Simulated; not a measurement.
# Cl on the Mo(100) surface

Cl atoms on one face of a Mo(100) slab of four planes, one for every four atoms of the outermost plane. The atoms were relaxed with PBE. Deeper planes are drawn paler.

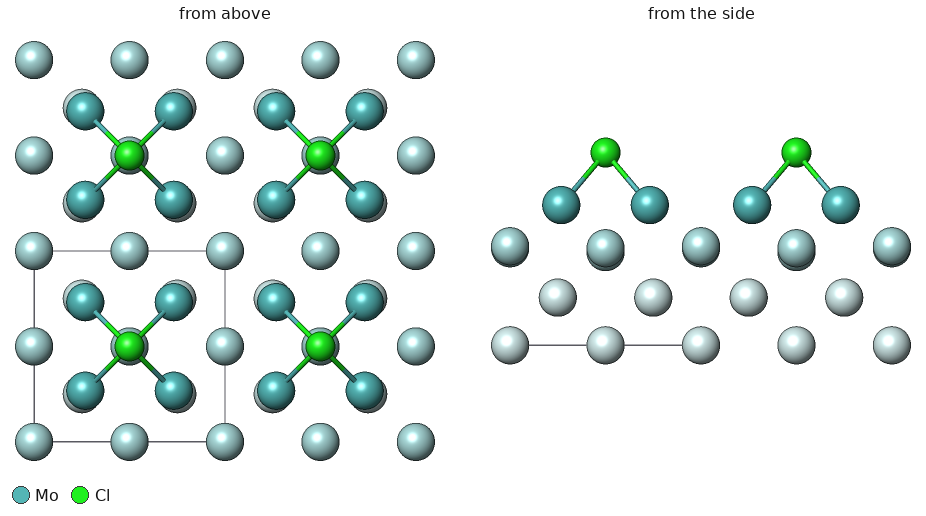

Each Cl sits in a hollow between four atoms, 1.73 Å above the outermost plane of Mo, with Cl–Mo distances of 2.70 Å. Whether another site would be lower in energy isn't told by this run.

Run time: 4.2 min on 4 threads of Arm Neoverse V1, shared host (relaxation of atoms and DOS, PBE, Mo16Cl, 17 atoms, k-mesh 6×6×1, cutoff 420 eV).
